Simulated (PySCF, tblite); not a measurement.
# C₂H₆: fragmentation of the cation

Wanted: fragmentation of the cation for C₂H₆ (`CC`).

Programs: tblite 0.8.0 and PySCF 2.14.0, with routines of our own; each step states its level. All values are computed. Atoms count from 0.

### 1 The system as given

8 atoms, charge 0, multiplicity 1; geometry from: start built from the parent or by distance geometry.

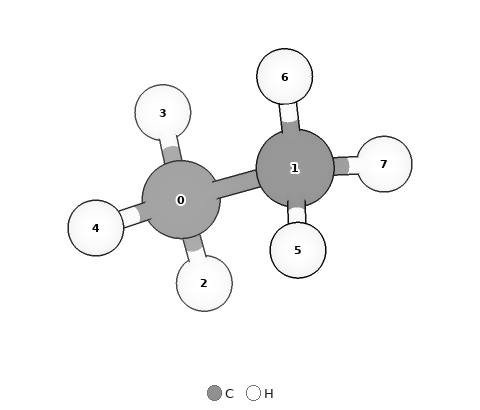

The starting geometry (carbon grey, hydrogen white).

### 2 Geometry optimisation with GFN2-xTB

Job settings and geometry (Å):

```
{"job": {"kind": "relax", "xc": "GFN2-xTB", "basis": "xTB"}, "charge": 0, "multiplicity": 1}
C     -0.745700     0.098000    -0.008200
C      0.745900    -0.055900    -0.017200
H     -1.171100    -0.552900    -0.801400
H     -0.936000     1.186500    -0.215800
H     -1.212800    -0.248900     0.968500
H      0.883300    -1.107900     0.386100
H      1.254000     0.679700     0.641800
H      1.200500     0.020200    -1.002800
```

The run is started by

```
> OMP_NUM_THREADS=1 python redox_run.py task.json out
```

The driver reads the jobs from task.json and runs them one after another.

The log of the run:

```text
step      E/eV     max force
  0    -199.38885    2.074
  1    -199.51217    0.946
  2    -199.56024    0.712
  3    -199.58980    0.584
  4    -199.60702    0.336
  5    -199.61596    0.254
  6    -199.62156    0.210
  7    -199.62294    0.101
  8    -199.62352    0.082
  9    -199.62412    0.083
 10    -199.62470    0.099
 11    -199.62517    0.064
 12    -199.62561    0.063
 13    -199.62617    0.089
 14    -199.62682    0.099
 15    -199.62733    0.075
 16    -199.62769    0.056
 17    -199.62811    0.080
 18    -199.62876    0.115
 19    -199.62965    0.142
 20    -199.63050    0.107
 21    -199.63111    0.061
 22    -199.63155    0.064
 23    -199.63201    0.087
 24    -199.63243    0.084
 25    -199.63264    0.042
 26    -199.63273    0.024
 27    -199.63277    0.020
 28    -199.63280    0.017
 29    -199.63281    0.008
```

The steps of the relaxation:

```csv
step,energy from step 0 (eV),largest force (eV/Å)
0,0.0000,2.0736
1,-0.1233,0.9459
2,-0.1714,0.7120
3,-0.2010,0.5839
4,-0.2182,0.3358
5,-0.2271,0.2544
6,-0.2327,0.2100
7,-0.2341,0.1013
8,-0.2347,0.0822
9,-0.2353,0.0830
10,-0.2358,0.0986
11,-0.2363,0.0645
12,-0.2368,0.0634
13,-0.2373,0.0887
14,-0.2380,0.0994
15,-0.2385,0.0752
16,-0.2388,0.0564
17,-0.2393,0.0797
18,-0.2399,0.1146
19,-0.2408,0.1422
20,-0.2417,0.1068
21,-0.2423,0.0613
22,-0.2427,0.0642
23,-0.2432,0.0871
24,-0.2436,0.0841
25,-0.2438,0.0421
26,-0.2439,0.0241
27,-0.2439,0.0196
28,-0.2440,0.0172
29,-0.2440,0.0076
```

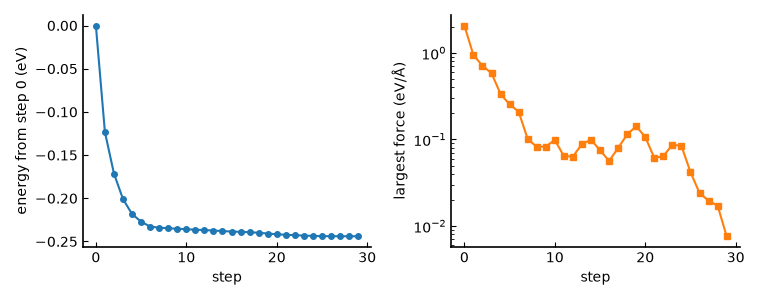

Energy and largest force along the relaxation.

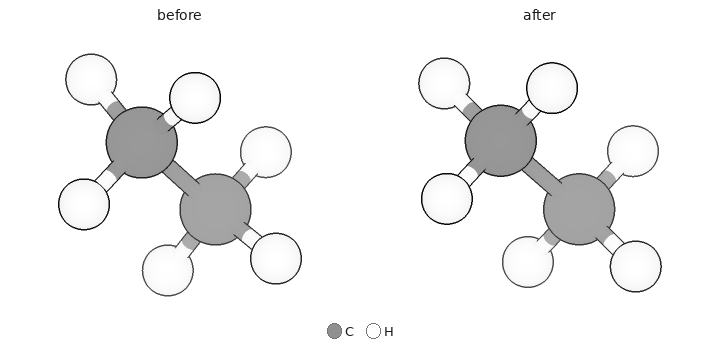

Before and after, at one scale.

Distances of close pairs at the start and the end, largest changes first:

```
 bond  before (Å)  after (Å)  change (Å)
C0–H4       1.137      1.088      -0.049
C1–H5       1.135      1.088      -0.047
C0–H3       1.124      1.088      -0.037
C0–H2       1.111      1.088      -0.023
C1–H6       1.111      1.088      -0.023
C0–C1       1.500      1.522      +0.022
C1–H7       1.088      1.088      -0.000
```

The final coordinates are the input of the step that follows.

### 3 Infrared spectrum with GFN2-xTB

Job settings and geometry (Å):

```
{"job": {"kind": "ir", "xc": "GFN2-xTB", "basis": "xTB"}, "charge": 0, "multiplicity": 1}
C     -0.751691     0.104071    -0.021433
C      0.755914    -0.099181     0.009260
H     -1.213942    -0.568971    -0.740204
H     -0.994538     1.125960    -0.304453
H     -1.183746    -0.091995     0.957357
H      0.999026    -1.120767     0.292979
H      1.218734     0.574471     0.727153
H      1.188357     0.095237    -0.969789
```

The log of the run:

```text
mode    cm-1     km/mol
  1     302.0      0.00
  2     861.3      9.55
  3     861.4      9.46
  4    1069.1      0.00
  5    1209.6      0.00
  6    1209.7      0.00
  7    1400.0      0.38
  8    1434.1      0.00
  9    1507.6      0.03
 10    1507.7      0.04
 11    1509.3      4.10
 12    1509.4      4.10
 13    3023.2      0.02
 14    3023.5      0.04
 15    3034.6      0.23
 16    3040.1     91.96
 17    3040.4     92.11
 18    3041.5     52.59
ZPE 194.899  H(298)-E 206.485  G(298)-E 138.652 kJ/mol  S 227.51 J/(mol K)
```

Which atoms move in the most intense modes:

```csv
cm⁻¹,km/mol,atoms
861,9.6,"H7 28 %, H4 28 %, H5 12 %, H3 12 %"
861,9.5,"H6 24 %, H2 24 %, H3 20 %, H5 20 %"
1400,0.4,"H3 14 %, H4 14 %, H2 14 %, H6 14 %"
1509,4.1,"H5 26 %, H3 21 %, H6 17 %, H2 17 %"
1509,4.1,"H7 30 %, H4 20 %, H6 15 %, H2 13 %"
3040,92.0,"H2 38 %, H6 35 %"
3040,92.1,"H5 28 %, H3 24 %, H4 21 %, H7 17 %"
3042,52.6,"H4 26 %, H7 23 %, H5 15 %, H3 14 %"
```

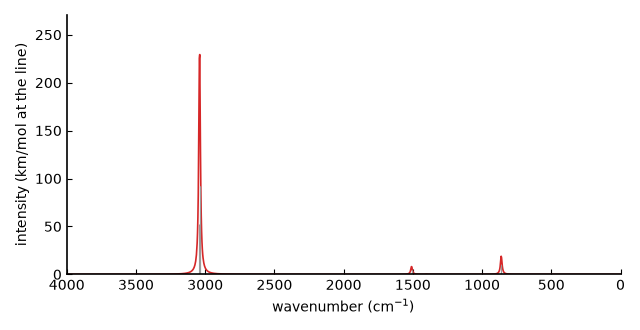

The infrared spectrum from these modes, unscaled. Lines are broadened to a width of 14 cm⁻¹ (Lorentzian).

### 4 Relaxing the molecule at PBE0-D3(BJ)/def2-SVP

Settings changed since step 3:

```diff
@@ -1,2 +1,2 @@
-{"job": {"kind": "ir", "xc": "GFN2-xTB", "basis": "xTB"}, "charge": 0, "multiplicity": 1}
+{"job": {"xc": "PBE0", "basis": "def2-SVP", "d3": "d3bj", "grid": 1, "kind": "geom"}, "charge": 0, "multiplicity": 1}
 C     -0.751691     0.104071    -0.021433
```

The log of the run:

```text
step   0  E = -79.66589470  max force = 0.012844
step   1  E = -79.66677216  max force = 0.002240
step   2  E = -79.66678200  max force = 0.000062
optimisation converged
```

Run time: 2.1 s. Hardware: 1 thread of Intel Xeon Platinum 8488C, shared host.

Step by step:

```csv
step,energy from step 0 (eV),largest force component (eV/Å)
0,0.0000,0.6605
1,-0.0239,0.1152
2,-0.0241,0.0032
```

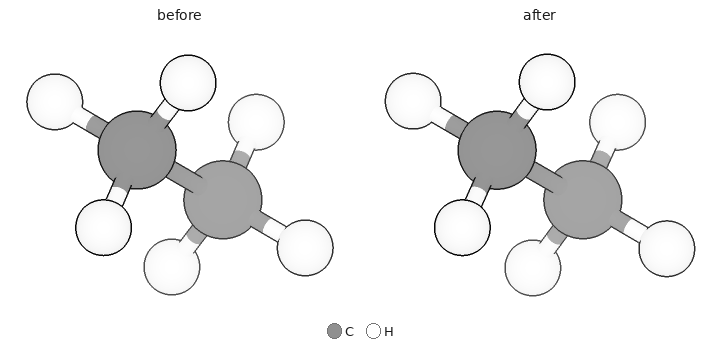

The geometry before (left) and after (right).

Close pairs (by a distance rule), those that changed most:

```
 bond  before (Å)  after (Å)  change (Å)
C0–H4       1.088      1.101      +0.014
C1–H5       1.088      1.101      +0.014
C1–H7       1.088      1.101      +0.014
C0–H2       1.088      1.101      +0.014
C0–H3       1.088      1.101      +0.014
C1–H6       1.088      1.101      +0.014
C0–C1       1.522      1.519      -0.003
```

The final coordinates are the input of the step that follows.

```
                         at the end point                   value
  point group (found at 0.08 Å tolerance)                     D3d
rotational constants (GHz, main isotopes)  79.689, 20.043, 20.043
                        dipole moment (D)                    0.00
```

### 5 Harmonic vibrations (C2H6): PBE0-D3(BJ)/def2-SVP

Job settings and geometry (Å):

```
{"job": {"xc": "PBE0", "basis": "def2-SVP", "d3": "d3bj", "grid": 2, "kind": "hessian"}, "charge": 0, "multiplicity": 1}
C     -0.750163     0.103646    -0.022529
C      0.754765    -0.098921     0.010272
H     -1.234258    -0.570870    -0.746178
H     -1.014265     1.133962    -0.308375
H     -1.206574    -0.089967     0.960960
H      1.018857    -1.129170     0.296368
H      1.238915     0.575761     0.733728
H      1.211147     0.094412    -0.973284
```

The log of the run:

```text
coarse grid: 5896 points
cycle   1  E = -79.6338611239  dE = -1.328e-01  |g| = 2.711e-01  |ddm| = 2.417e+00
cycle   2  E = -79.6296947195  dE =  4.166e-03  |g| = 3.069e-01  |ddm| = 5.523e-01
cycle   3  E = -79.6551440515  dE = -2.545e-02  |g| = 9.225e-03  |ddm| = 2.709e-01
cycle   4  E = -79.6551628728  dE = -1.882e-05  |g| = 2.265e-03  |ddm| = 8.999e-03
cycle   5  E = -79.6551641152  dE = -1.242e-06  |g| = 5.156e-05  |ddm| = 2.217e-03
final grid: 54648 points
cycle   6  E = -79.6667787030  dE = -1.023e-05  |g| = 5.596e-03  |ddm| = 1.454e-02
cycle   7  E = -79.6667762799  dE =  2.423e-06  |g| = 6.380e-03  |ddm| = 1.012e-02
cycle   8  E = -79.6667870697  dE = -1.079e-05  |g| = 8.836e-05  |ddm| = 5.450e-03
cycle   9  E = -79.6667870715  dE = -1.819e-09  |g| = 1.262e-05  |ddm| = 9.324e-05
cycle  10  E = -79.6667870716  dE = -3.894e-11  |g| = 3.339e-07  |ddm| = 1.492e-05
converged SCF energy = -79.6667870716

mode    cm-1
  1     321.5
  2     821.0
  3     821.0
  4    1039.2
  5    1204.0
  6    1204.0
  7    1379.2
  8    1417.7
  9    1475.6
 10    1475.6
 11    1476.1
 12    1476.2
 13    3053.1
 14    3055.1
 15    3133.7
 16    3133.9
 17    3154.4
 18    3154.6
ZPE 196.165  H(298)-E 207.762  G(298)-E 139.921 kJ/mol  S 227.54 J/(mol K)
```

Run time: 21 s. Hardware: 1 thread of Intel Xeon Platinum 8488C, shared host; peak memory 0.82 GiB.

Zero-point energy 196.16 kJ/mol (xTB gave 194.90).

### 6 Relaxing the molecule with GFN2-xTB

This step treats C₂H₆+ (doublet).

Job settings and geometry (Å):

```
{"job": {"kind": "relax", "xc": "GFN2-xTB", "basis": "xTB"}, "charge": 1, "multiplicity": 2}
C     -0.733900     0.097500    -0.027800
C      0.744000    -0.090300    -0.012700
H     -1.216800    -0.578500    -0.743000
H     -1.016800     1.148600    -0.329000
H     -1.209800    -0.093800     0.972300
H      1.007900    -1.130900     0.287600
H      1.239300     0.581600     0.722700
H      1.222600     0.103400    -0.968300
```

The log of the run:

```text
step      E/eV     max force
  0    -184.48811    1.035
  1    -184.51419    0.376
  2    -184.51998    0.188
  3    -184.52178    0.142
  4    -184.52316    0.121
  5    -184.52532    0.171
  6    -184.52244    0.920
  7    -184.53498    0.443
  8    -184.54563    0.498
  9    -183.90805    3.972
 10    -184.55743    0.493
 11    -184.56140    0.447
 12    -184.56875    0.293
 13    -184.57350    0.238
 14    -184.57810    0.170
 15    -184.57954    0.140
 16    -184.58082    0.069
 17    -184.58137    0.055
 18    -184.58161    0.045
 19    -184.58176    0.041
 20    -184.58195    0.040
 21    -184.58212    0.039
 22    -184.58224    0.034
 23    -184.58234    0.031
 24    -184.58246    0.030
 25    -184.58261    0.033
 26    -184.58273    0.031
 27    -184.58279    0.025
 28    -184.58285    0.022
 29    -184.58291    0.025
 30    -184.58297    0.023
 31    -184.58300    0.018
 32    -184.58301    0.015
 33    -184.58302    0.013
 34    -184.58304    0.011
 35    -184.58305    0.008
```

Relaxation path: (not every step is listed) (the energy doesn't fall at every step)

| step | energy from step 0 (eV) | largest force (eV/Å) |
| --- | --- | --- |
| 0 | 0.0000 | 1.0347 |
| 1 | -0.0261 | 0.3758 |
| 2 | -0.0319 | 0.1882 |
| 3 | -0.0337 | 0.1421 |
| 4 | -0.0350 | 0.1209 |
| 5 | -0.0372 | 0.1708 |
| 6 | -0.0343 | 0.9202 |
| 7 | -0.0469 | 0.4425 |
| 8 | -0.0575 | 0.4978 |
| 10 | -0.0693 | 0.4926 |
| 12 | -0.0806 | 0.2926 |
| 14 | -0.0900 | 0.1701 |
| 16 | -0.0927 | 0.0688 |
| 18 | -0.0935 | 0.0449 |
| 20 | -0.0938 | 0.0398 |
| 22 | -0.0941 | 0.0343 |
| 24 | -0.0943 | 0.0303 |
| 26 | -0.0946 | 0.0313 |
| 28 | -0.0947 | 0.0217 |
| 30 | -0.0949 | 0.0227 |
| 31 | -0.0949 | 0.0181 |
| 32 | -0.0949 | 0.0152 |
| 33 | -0.0949 | 0.0128 |
| 34 | -0.0949 | 0.0108 |
| 35 | -0.0949 | 0.0077 |

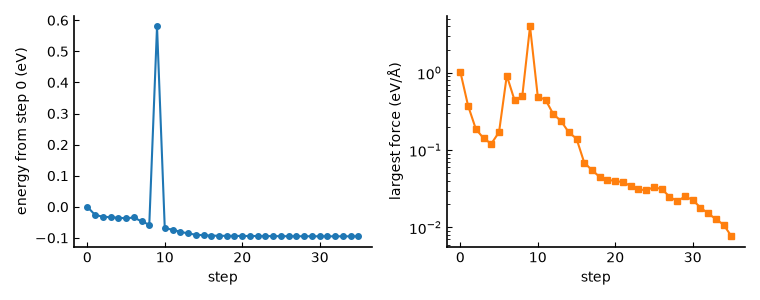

Energy and force, step by step.

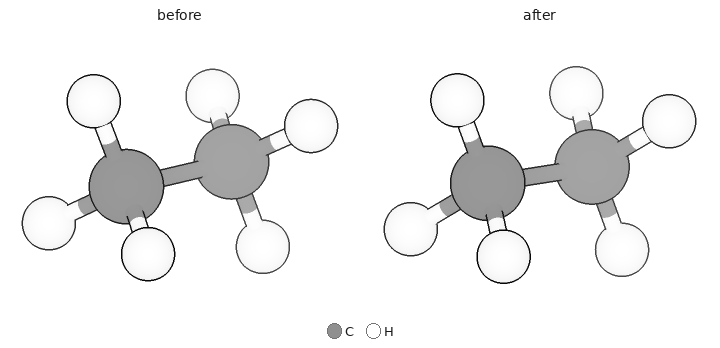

The geometry before (left) and after (right).

Close pairs (by a distance rule), those that changed most:

```csv
bond,before (Å),after (Å),change (Å)
C0–H3,1.129,1.089,-0.040
C0–C1,1.490,1.464,-0.026
C1–H7,1.086,1.112,+0.026
C1–H5,1.115,1.089,-0.026
C0–H2,1.096,1.112,+0.016
C0–H4,1.124,1.112,-0.012
C1–H6,1.112,1.112,-0.000
```

The next job starts from the end point, and lists it.

### 7 Infrared spectrum with GFN2-xTB

Job settings and geometry (Å):

```
{"job": {"kind": "ir", "xc": "GFN2-xTB", "basis": "xTB"}, "charge": 1, "multiplicity": 2}
C     -0.715024     0.137330    -0.039023
C      0.723880    -0.127494     0.013977
H     -1.248800    -0.601563    -0.675588
H     -0.974655     1.155256    -0.326174
H     -1.224651    -0.147966     0.907200
H      0.981823    -1.146732     0.298168
H      1.258526     0.608365     0.653631
H      1.235439     0.160482    -0.930359
```

The log of the run:

```text
mode    cm-1     km/mol
  1     274.2     79.57
  2     457.5      0.06
  3     702.3     70.40
  4     809.1      0.09
  5     824.5     73.41
  6    1104.7      0.01
  7    1172.7      0.07
  8    1177.2    678.24
  9    1252.6     68.09
 10    1276.8      0.01
 11    1355.4     55.44
 12    1420.0      0.00
 13    2685.4      0.16
 14    2703.4    241.54
 15    2794.8    216.10
 16    2814.2      0.05
 17    3031.1      0.00
 18    3045.0     11.88
ZPE 172.867  H(298)-E 185.601  G(298)-E 111.751 kJ/mol  S 247.69 J/(mol K)
```

Which atoms move in the most intense modes:

```
cm⁻¹  km/mol                               atoms
 274    79.6  H7 20 %, H6 20 %, H4 20 %, H2 20 %
 702    70.4  H4 23 %, H2 23 %, H6 22 %, H7 22 %
 824    73.4  H3 22 %, H5 22 %, H6 13 %, H4 13 %
1177   678.2  H7 22 %, H6 22 %, H2 22 %, H4 22 %
1253    68.1                    H3 33 %, H5 33 %
1355    55.4           H3 24 %, H5 24 %, H2 10 %
2703   241.5  H4 25 %, H2 24 %, H6 22 %, H7 22 %
2795   216.1  H7 24 %, H6 24 %, H2 23 %, H4 22 %
```

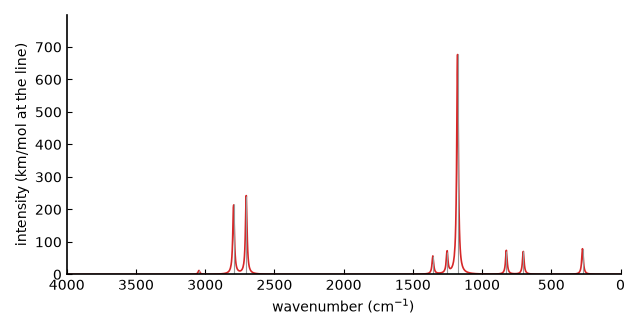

The infrared spectrum from these modes, unscaled. Lines are broadened to a width of 14 cm⁻¹ (Lorentzian).

### 8 Geometry optimisation at PBE0-D3(BJ)/def2-SVP

This step treats C₂H₆+ (doublet).

Settings changed since step 7:

```diff
@@ -1,2 +1,2 @@
-{"job": {"kind": "ir", "xc": "GFN2-xTB", "basis": "xTB"}, "charge": 1, "multiplicity": 2}
+{"job": {"xc": "PBE0", "basis": "def2-SVP", "d3": "d3bj", "grid": 1, "kind": "geom"}, "charge": 1, "multiplicity": 2}
 C     -0.715024     0.137330    -0.039023
```

The log of the run:

```text
step   0  E = -79.24073586  max force = 0.047789
step   1  E = -79.24868863  max force = 0.011310
step   2  E = -79.24908644  max force = 0.001266
step   3  E = -79.24910553  max force = 0.000384
step   4  E = -79.24910533  max force = 0.000118
optimisation converged
```

It took 4.8 s on 1 thread of Intel Xeon Platinum 8488C, shared host.

Relaxation path:

```csv
step,energy from step 0 (eV),largest force component (eV/Å)
0,0.0000,2.4574
1,-0.2164,0.5816
2,-0.2272,0.0651
3,-0.2278,0.0197
4,-0.2277,0.0061
```

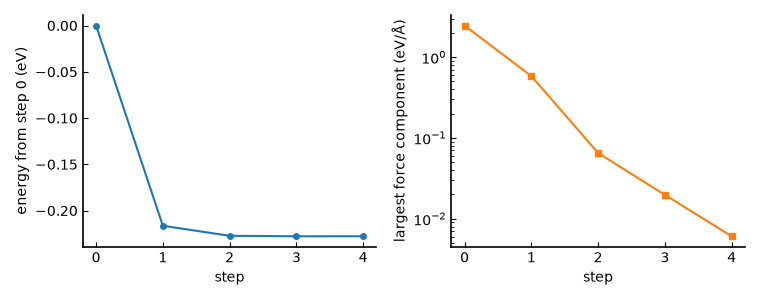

Energy and force, step by step.

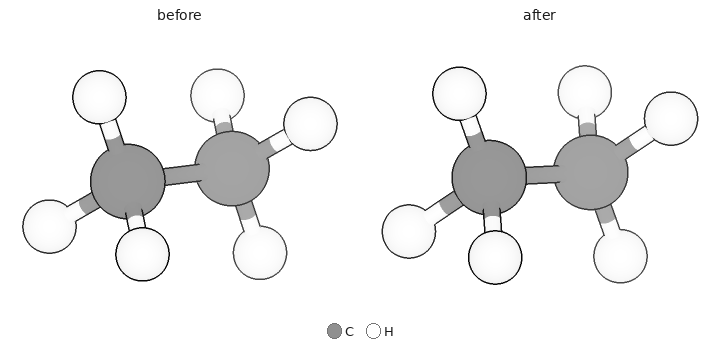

The geometry before (left) and after (right).

Close pairs (by a distance rule), those that changed most:

```
 bond  before (Å)  after (Å)  change (Å)
C0–H2       1.112      1.146      +0.034
C1–H6       1.112      1.146      +0.034
C0–H4       1.112      1.146      +0.034
C1–H7       1.112      1.146      +0.034
C0–C1       1.464      1.433      -0.031
C0–H3       1.089      1.096      +0.007
C1–H5       1.089      1.096      +0.007
```

The end geometry stands in the next job.

```
                         at the end point                   value
  point group (found at 0.08 Å tolerance)                     C2h
rotational constants (GHz, main isotopes)  80.208, 21.713, 20.310
                                     ⟨S²⟩                   0.754
```

### 9 Harmonic vibrations (C2H6+ (doublet)): PBE0-D3(BJ)/def2-SVP

Job settings and geometry (Å):

```
{"job": {"xc": "PBE0", "basis": "def2-SVP", "d3": "d3bj", "grid": 2, "kind": "hessian"}, "charge": 1, "multiplicity": 2}
C     -0.690858     0.173303    -0.049490
C      0.700007    -0.164061     0.024574
H     -1.308829    -0.612569    -0.609721
H     -0.971291     1.193248    -0.336078
H     -1.285809    -0.195015     0.858037
H      0.980496    -1.184060     0.310890
H      1.317732     0.621533     0.585684
H      1.295527     0.205241    -0.882117
```

The log of the run:

```text
coarse grid: 5896 points
cycle   1  E = -79.2293464326  dE =  2.990e-01  |g| = 9.936e-02  |ddm| = 1.716e+00
cycle   2  E = -79.2370942617  dE = -7.748e-03  |g| = 2.151e-02  |ddm| = 2.021e-01
cycle   3  E = -79.2373852987  dE = -2.910e-04  |g| = 7.678e-03  |ddm| = 3.049e-02
cycle   4  E = -79.2374161486  dE = -3.085e-05  |g| = 4.147e-03  |ddm| = 1.007e-02
cycle   5  E = -79.2374261947  dE = -1.005e-05  |g| = 8.318e-04  |ddm| = 4.034e-03
cycle   6  E = -79.2374269973  dE = -8.025e-07  |g| = 2.025e-04  |ddm| = 1.536e-03
final grid: 54648 points
cycle   7  E = -79.2491025803  dE = -9.357e-06  |g| = 2.622e-03  |ddm| = 6.964e-03
cycle   8  E = -79.2491023225  dE =  2.577e-07  |g| = 2.749e-03  |ddm| = 4.412e-03
cycle   9  E = -79.2491063728  dE = -4.050e-06  |g| = 9.304e-05  |ddm| = 2.261e-03
cycle  10  E = -79.2491063750  dE = -2.240e-09  |g| = 7.999e-05  |ddm| = 1.464e-04
cycle  11  E = -79.2491063788  dE = -3.769e-09  |g| = 1.492e-05  |ddm| = 7.839e-05
cycle  12  E = -79.2491063790  dE = -2.485e-10  |g| = 3.521e-06  |ddm| = 2.339e-05
cycle  13  E = -79.2491063791  dE = -2.770e-11  |g| = 4.930e-07  |ddm| = 1.055e-05
converged SCF energy = -79.2491063791

mode    cm-1
  1     298.9
  2     382.6
  3     440.1
  4     661.6
  5     764.7
  6     783.0
  7    1089.5
  8    1150.7
  9    1198.2
 10    1298.4
 11    1377.4
 12    1499.1
 13    2551.4
 14    2608.7
 15    2684.1
 16    2824.6
 17    3216.5
 18    3223.2
ZPE 167.794  H(298)-E 181.411  G(298)-E 106.283 kJ/mol  S 251.98 J/(mol K)
```

Run time: 41 s. Hardware: 1 thread of Intel Xeon Platinum 8488C, shared host; peak memory 0.93 GiB.

Zero-point energy 167.79 kJ/mol (xTB gave 172.87).

### 10 Single point (C2H6): wB97X-D3(BJ)/def2-TZVP

Geometry: PBE0-D3(BJ)/def2-SVP.

Job settings and geometry (Å):

```
{"job": {"kind": "sp", "xc": "wB97X", "basis": "def2-TZVP", "d3": "d3bj", "grid": 2}, "charge": 0, "multiplicity": 1}
C     -0.750163     0.103646    -0.022529
C      0.754765    -0.098921     0.010272
H     -1.234258    -0.570870    -0.746178
H     -1.014265     1.133962    -0.308375
H     -1.206574    -0.089967     0.960960
H      1.018857    -1.129170     0.296368
H      1.238915     0.575761     0.733728
H      1.211147     0.094412    -0.973284
```

The log of the run:

```text
coarse grid: 5896 points
cycle   1  E = -79.9084173743  dE = -6.769e-02  |g| = 1.441e-01  |ddm| = 1.664e+00
cycle   2  E = -79.9125486848  dE = -4.131e-03  |g| = 7.813e-02  |ddm| = 1.296e-01
cycle   3  E = -79.9139512281  dE = -1.403e-03  |g| = 1.722e-02  |ddm| = 4.861e-02
cycle   4  E = -79.9140310597  dE = -7.983e-05  |g| = 9.066e-04  |ddm| = 1.380e-02
cycle   5  E = -79.9140314857  dE = -4.260e-07  |g| = 1.618e-04  |ddm| = 1.815e-03
final grid: 54648 points
cycle   6  E = -79.9068491123  dE = -2.108e-05  |g| = 2.062e-03  |ddm| = 1.651e-02
cycle   7  E = -79.9068497308  dE = -6.185e-07  |g| = 1.340e-03  |ddm| = 2.212e-03
cycle   8  E = -79.9068501409  dE = -4.100e-07  |g| = 1.308e-04  |ddm| = 7.744e-04
cycle   9  E = -79.9068501470  dE = -6.150e-09  |g| = 1.584e-05  |ddm| = 1.836e-04
converged SCF energy = -79.9068501470
```

It took 1.2 s on 1 thread of Intel Xeon Platinum 8488C, shared host.

[end of part 1 of 4]
